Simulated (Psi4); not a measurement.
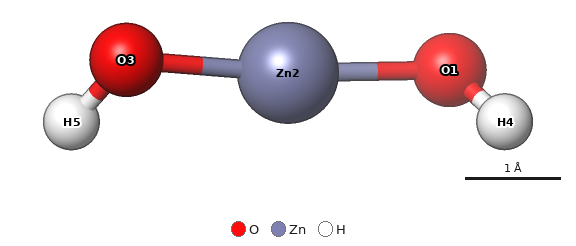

**Figure 1.** The structure as given in the input (ball-and-stick view, seen on its broad side; atoms are numbered from 1 in the order of the input). Sticks mark near contacts. Bond lengths as drawn: H–O 0.96 Å and O–Zn 1.77 Å.

## Polarizability calculation of ZnH$_{2}$O$_{2}$

System: ZnH$_{2}$O$_{2}$, SMILES [OH][Zn][OH].
Method: CAM-B3LYP/cc-pVQZ, RKS (Psi4 1.11).

The geometry comes from this level: PBE0-D4/def2-TZVP.

The input (job.py):
```python
import psi4

psi4.set_memory(1600000000)
psi4.set_num_threads(1)
psi4.core.set_output_file('h2o2zn.out', False)

m = psi4.geometry("""
0 1
O     -1.34737473    -0.52061955    -3.05417536
Zn     0.08371487    -0.34827652    -0.04535343
O      1.57754337    -0.48528167     2.93455570
H     -2.93739029     0.33618228    -3.19666071
H      2.71780411     0.87872265     3.28358811
units bohr
symmetry c1
""")

psi4.set_options({
    'puream': True,
    'scf_type': 'df',
    'dft_radial_points': 99,
    'dft_spherical_points': 590,
})

energy_value, wavefunction = psi4.properties('cam-b3lyp/cc-pVQZ', properties=['dipole_polarizabilities'], return_wfn=True)
print(f'total energy {energy_value:.8f} hartree = {energy_value * 27.211386:.5f} eV')
```

Launch command:
```bash
python job.py
```

What the program printed:
```
=> Loading Basis Set <=

    Name: CC-PVQZ
    Role: ORBITAL
    Keyword: BASIS

         ---------------------------------------------------------
                                   SCF
                              RKS Reference
                        1 Threads,   1525 MiB Core
         ---------------------------------------------------------

  ==> Geometry <==

    Molecular point group: c1
    Full point group: C1

    Geometry (in Bohr), charge = 0, multiplicity = 1:

       Center              X                  Y                   Z               Mass
    ------------   -----------------  -----------------  -----------------  -----------------
         O           -1.437353564761    -0.141489972153    -3.005927820544    15.994914619570
         ZN          -0.006263964761     0.030853057847     0.002894109456    63.929142010000
         O            1.487564535239    -0.106152092153     2.982803239456    15.994914619570
         H           -3.027369124761     0.715311857847    -3.148413170544     1.007825032230
         H            2.627825275239     1.257852227847     3.331835649456     1.007825032230

  Running in c1 symmetry.

  Rotational constants: A =     11.92366  B =      0.15330  C =      0.15321 [cm^-1]
  Rotational constants: A = 357462.47089  B =   4595.92882  C =   4593.26811 [MHz]
  Nuclear repulsion =  178.092009552184152

  Charge       = 0
  Multiplicity = 1
  Electrons    = 48
  Nalpha       = 24
  Nbeta        = 24

  ==> Algorithm <==

  SCF Algorithm Type is DF.
  DIIS enabled.
  MOM disabled.
  Fractional occupation disabled.
  Guess Type is SAD.
  Energy threshold   = 1.00e-06
  Density threshold  = 1.00e-06
  Integral threshold = 1.00e-12

  ==> Primary Basis <==

  Basis Set: CC-PVQZ
    Blend: CC-PVQZ
    Number of shells: 76
    Number of basis functions: 274
    Number of Cartesian functions: 350
    Spherical Harmonics?: true
    Max angular momentum: 5

  ==> DFT Potential <==

   => LibXC <=

    Version 7.1.2

   => Composite Functional: CAM-B3LYP <=

    CAM-B3LYP Hyb-GGA Exchange-Correlation Functional

    Deriv               =              1
    GGA                 =           TRUE
    Meta                =          FALSE

    Exchange Hybrid     =           TRUE
    MP2 Hybrid          =          FALSE

   => Exchange Functionals <=

    0.3500         Becke 88 [omega = 0.3300]
    0.4600   Short-range recipe for B88 functional - erf [omega = 0.3300]

   => Exact (HF) Exchange <=

    0.4600            HF,LR [omega = 0.3300]
    0.1900               HF

   => Correlation Functionals <=

    0.1900   Vosko, Wilk & Nusair (VWN5)
    0.8100   Lee, Yang & Parr

   => LibXC Density Thresholds  <==

    XC_HYB_GGA_XC_CAM_B3LYP:  1.00E-14

   => Molecular Quadrature <=

    Radial Scheme          =       TREUTLER
    Pruning Scheme         =           NONE
    Nuclear Scheme         =       TREUTLER

    Blocking Scheme        =         OCTREE
    BS radius alpha        =              1
    Pruning alpha          =              1
    Radial Points          =             99
    Spherical Points       =            590
    Total Points           =         281815
    Total Blocks           =           2129
    Max Points             =            256
    Max Functions          =            256
    Weights Tolerance      =       1.00E-15

   => Loading Basis Set <=

    Name: (CC-PVQZ AUX)
    Role: JKFIT
    Keyword: DF_BASIS_SCF

  ==> Integral Setup <==

  DFHelper Memory: AOs need 0.911 GiB; user supplied 0.911 GiB.
  SCF_SUBTYPE=INCORE selected. In-core MEM_DF algorithm will be used.
  Using in-core AOs.

  ==> MemDFJK: Density-Fitted J/K Matrices <==

    J tasked:                   Yes
    K tasked:                   Yes
    wK tasked:                  Yes
    Omega:                3.300E-01
    Memory [MiB]:               933
    Algorithm:                 Core
    Schwarz Cutoff:           1E-12
    Mask sparsity (%):       8.6233
    Fitting Condition:        1E-10

   => Auxiliary Basis Set <=

  Basis Set: (CC-PVQZ AUX)
    Blend: CC-PVQZ-JKFIT + DEF2-UNIVERSAL-JKFIT
    Number of shells: 140
    Number of basis functions: 578
    Number of Cartesian functions: 793
    Spherical Harmonics?: true
    Max angular momentum: 6

  Cached 14.3% of DFT collocation blocks in 0.202 [GiB].

  Minimum eigenvalue in the overlap matrix is 3.2116929236E-04.
  Reciprocal condition number of the overlap matrix is 5.1979611464E-05.
    Using symmetric orthogonalization.

  ==> Pre-Iterations <==

  SCF Guess: Superposition of Atomic Densities via on-the-fly atomic UHF (no occupation information).

   -------------------------
    Irrep   Nso     Nmo
   -------------------------
     A        274     274
   -------------------------
    Total     274     274
   -------------------------

  ==> Iterations <==

                           Total Energy        Delta E     RMS |[F,P]|

   @DF-RKS iter SAD: -1927.74236632066822   -1.92774e+03   0.00000e+00
   @DF-RKS iter   1: -1928.69253412890271   -9.50168e-01   1.65717e-02 DIIS/ADIIS
   @DF-RKS iter   2: -1881.93086008116256    4.67617e+01   3.53416e-02 DIIS/ADIIS
   @DF-RKS iter   3: -1930.23888412808492   -4.83080e+01   6.41384e-03 DIIS/ADIIS
   @DF-RKS iter   4: -1930.84715691714041   -6.08273e-01   4.43692e-03 DIIS/ADIIS
   @DF-RKS iter   5: -1931.22889197916470   -3.81735e-01   1.48577e-03 DIIS/ADIIS
   @DF-RKS iter   6: -1931.27658276295460   -4.76908e-02   2.06858e-04 DIIS/ADIIS
   @DF-RKS iter   7: -1931.27718635637189   -6.03593e-04   1.85733e-05 DIIS
   @DF-RKS iter   8: -1931.27720265218363   -1.62958e-05   3.21970e-06 DIIS
   @DF-RKS iter   9: -1931.27720351255289   -8.60369e-07   1.40017e-06 DIIS
   @DF-RKS iter  10: -1931.27720360385069   -9.12978e-08   3.63945e-07 DIIS
  Energy and wave function converged.

  ==> Post-Iterations <==

   Electrons on quadrature grid:
      Ntotal   =   48.0000002545 ; deviation = 2.545e-07

    Orbital Energies [Eh]
    ---------------------

    Doubly Occupied:

       1A   -347.333915     2A    -42.279864     3A    -37.260383
       4A    -37.260355     5A    -37.256214     6A    -19.177232
       7A    -19.177178     8A     -4.924358     9A     -3.318613
      10A     -3.318559    11A     -3.311544    12A     -1.043584
      13A     -1.032779    14A     -0.629498    15A     -0.607038
      16A     -0.600440    17A     -0.597378    18A     -0.597373
      19A     -0.517168    20A     -0.501297    21A     -0.404459
      22A     -0.389847    23A     -0.365600    24A     -0.365574

    Virtual:

      25A     -0.014885    26A      0.031865    27A      0.035975
      28A      0.059608    29A      0.118707    30A      0.130679
      31A      0.145401    32A      0.157701    33A      0.171403
      34A      0.304888    35A      0.336053    36A      0.337006
      37A      0.385837    38A      0.427042    39A      0.434896
      40A      0.451677    41A      0.487936    42A      0.523765
      43A      0.546611    44A      0.553628    45A      0.555144
      46A      0.560129    47A      0.607737    48A      0.626852
      49A      0.637018    50A      0.648806    51A      0.679843
      52A      0.720648    53A      0.724700    54A      0.836112
      55A      0.880535    56A      1.006771    57A      1.052755
      58A      1.071141    59A      1.087550    60A      1.230728
      61A      1.261861    62A      1.311055    63A      1.311131
      64A      1.331995    65A      1.332210    66A      1.357105
      67A      1.400545    68A      1.450315    69A      1.497823
      70A      1.506931    71A      1.601997    72A      1.615542
      73A      1.672513    74A      1.758000    75A      1.800266
      76A      1.908648    77A      2.017124    78A      2.109606
      79A      2.131107    80A      2.131951    81A      2.177834
      82A      2.227812    83A      2.252366    84A      2.363723
      85A      2.380375    86A      2.423835    87A      2.430418
      88A      2.458088    89A      2.464145    90A      2.481291
      91A      2.497581    92A      2.500629    93A      2.504039
      94A      2.546045    95A      2.598290    96A      2.635429
      97A      2.644477    98A      2.701513    99A      2.738742
     100A      2.790589   101A      2.830976   102A      2.951328
     103A      2.997628   104A      3.083339   105A      3.091716
     106A      3.215895   107A      3.218770   108A      3.303678
     109A      3.378350   110A      3.441282   111A      3.443872
     112A      3.603007   113A      3.625383   114A      3.663551
     115A      3.738570   116A      3.802931   117A      3.813544
     118A      3.890275   119A      3.894186   120A      3.931704
     121A      4.003952   122A      4.031688   123A      4.140898
     124A      4.163368   125A      4.169427   126A      4.353715
     127A      4.466657   128A      4.493119   129A      4.567128
     130A      4.567147   131A      4.600219   132A      4.653346
     133A      4.662868   134A      4.673113   135A      4.722724
     136A      4.953086   137A      4.954221   138A      5.032610
     139A      5.136388   140A      5.502334   141A      5.894843
     142A      5.894986   143A      5.913659   144A      5.952958
     145A      6.599881   146A      6.603139   147A      6.651925
     148A      6.666543   149A      7.096277   150A      7.110993
     151A      7.180520   152A      7.184655   153A      7.215371
     154A      7.228026   155A      7.748836   156A      7.764821
     157A      7.815867   158A      7.844128   159A      7.873401
     160A      7.875883   161A      7.888763   162A      7.895305
     163A      7.958246   164A      7.966125   165A      8.098977
     166A      8.099527   167A      8.156245   168A      8.183244
     169A      8.378357   170A      8.403904   171A      8.446283
     172A      8.496092   173A      8.497036   174A      8.497532
     175A      8.498331   176A      8.530614   177A      8.537635
     178A      8.547735   179A      8.569868   180A      8.585624
     181A      8.622304   182A      8.642641   183A      8.660975
     184A      8.673345   185A      8.799611   186A      8.831092
     187A      9.020263   188A      9.024077   189A      9.038373
     190A      9.048064   191A      9.153399   192A      9.220439
     193A      9.224381   194A      9.246512   195A      9.420113
     196A      9.429312   197A      9.434482   198A      9.472616
     199A      9.851316   200A      9.981229   201A      9.981782
     202A     10.254838   203A     10.255031   204A     10.279634
     205A     10.279876   206A     10.583935   207A     10.586295
     208A     10.855600   209A     10.869534   210A     10.877095
     211A     10.892682   212A     10.979859   213A     11.053507
     214A     11.131983   215A     11.138647   216A     11.214809
     217A     11.221145   218A     11.291118   219A     11.309360
     220A     11.348306   221A     11.353405   222A     11.653217
     223A     11.842368   224A     11.843238   225A     11.964531
     226A     11.970167   227A     12.243523   228A     12.248752
     229A     12.310597   230A     12.416170   231A     12.516763
     232A     12.844917   233A     13.721274   234A     13.735225
     235A     13.955147   236A     13.955312   237A     14.009530
     238A     14.021711   239A     14.677733   240A     14.704293
     241A     15.052718   242A     15.059389   243A     15.945462
     244A     16.105062   245A     16.141991   246A     23.121927
     247A     23.121927   248A     23.126312   249A     23.126314
     250A     23.128877   251A     23.128885   252A     23.130875
     253A     23.131325   254A     23.136439   255A     23.137008
     256A     23.143487   257A     25.489854   258A     25.489986
     259A     25.532303   260A     25.540877   261A     25.768183
     262A     25.776657   263A     26.128412   264A     28.857311
     265A     28.857312   266A     28.863600   267A     28.863619
     268A     28.874915   269A     28.877979   270A     28.938408
     271A     28.942845   272A     29.074303   273A     41.580253
     274A     41.617140

    Final Occupation by Irrep:
              A
    DOCC [    24 ]
    NA   [    24 ]
    NB   [    24 ]

  @DF-RKS Final Energy: -1931.27720360385069

   => Energetics <=

    Nuclear Repulsion Energy =            178.0920095521841517
    One-Electron Energy =               -3046.7398481036207158
    Two-Electron Energy =                1006.1810202510895351
    DFT Exchange-Correlation Energy =     -68.8103853035037076
    Empirical Dispersion Energy =           0.0000000000000000
    VV10 Nonlocal Energy =                  0.0000000000000000
    Total Energy =                      -1931.2772036038504666

Computation Completed

Properties will be evaluated at   0.000000,   0.000000,   0.000000 [a0]

Properties computed using the CAM-B3LYP density matrix

 Multipole Moments:

 ------------------------------------------------------------------------------------
     Multipole            Electronic (a.u.)      Nuclear  (a.u.)        Total (a.u.)
 ------------------------------------------------------------------------------------

 L = 1.  Multiply by 2.5417464519 to convert [e a0] to [Debye]
 Dipole X            :          0.0345004           -0.1857750           -0.1512746
 Dipole Y            :         -0.1707529            0.9176193            0.7468664
 Dipole Z            :         -0.0157792            0.0852491            0.0694699
 Magnitude           :                                                    0.7651925

 ------------------------------------------------------------------------------------

         ---------------------------------------------------------
                       CPSCF Linear Response Solver
         ---------------------------------------------------------

   ==> Requested Responses <==

    Dipole polarizabilities

   ==> Coupled-Perturbed RKS Solver <==

    Maxiter             =         100
    Convergence         =   1.000E-06
    Number of equations =           3
   -----------------------------------------------------
     Iter   Residual RMS      Max RMS  Remain  Time [s]
   -----------------------------------------------------
    Guess      2.421e+00    2.505e+00       3        11
        1      1.072e+00    1.433e+00       3        22
        2      3.596e-01    4.194e-01       3        34
        3      1.204e-01    1.381e-01       3        45
        4      5.175e-02    7.900e-02       3        57
        5      2.099e-02    2.479e-02       3        68
        6      6.299e-03    6.891e-03       3        79
        7      2.739e-03    3.737e-03       3        90
        8      7.705e-04    8.537e-04       3       102
        9      1.389e-04    1.501e-04       3       113
       10      2.745e-05    3.232e-05       3       124
       11      6.477e-06    7.228e-06       3       136
       12      1.429e-06    1.566e-06       3       147
       13      3.357e-07    4.416e-07       0       169
   -----------------------------------------------------

    Solver has converged.

   ==> Response Properties <==

    => Dipole polarizabilities <=

              X          Y          Z
    ----- ---------- ---------- ----------
      X     27.61575    0.07144    6.05608
      Y      0.07144   24.47924    0.18740
      Z      6.05608    0.18740   35.65410

	total time  =        286 seconds =       4.77 minutes
```

Standard output:
```
total energy -1931.27720360 hartree = -52552.72946 eV
```

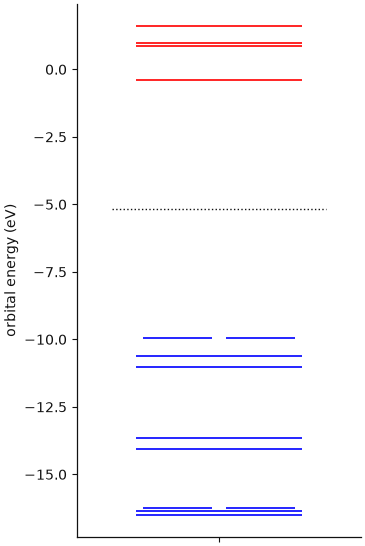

**Figure 2.** Orbital energies near the frontier; the dotted line parts filled from empty levels, and levels within 0.02 eV of each other stand side by side. Highest filled −9.95 eV, lowest empty −0.41 eV, 9.54 eV apart.

Summary:

```tsv
quantity	value
outcome	converged
total energy	−1931.277204 hartree
basis functions	274
HOMO	−9.95 eV
LUMO	−0.41 eV
dipole moment	1.94 D
hardware	1 thread of Intel Xeon @ 2.50GHz (Skylake/Cascade Lake), 16 GiB of memory available, shared host
wall time	4.8 min
peak memory	2.1 GiB
```
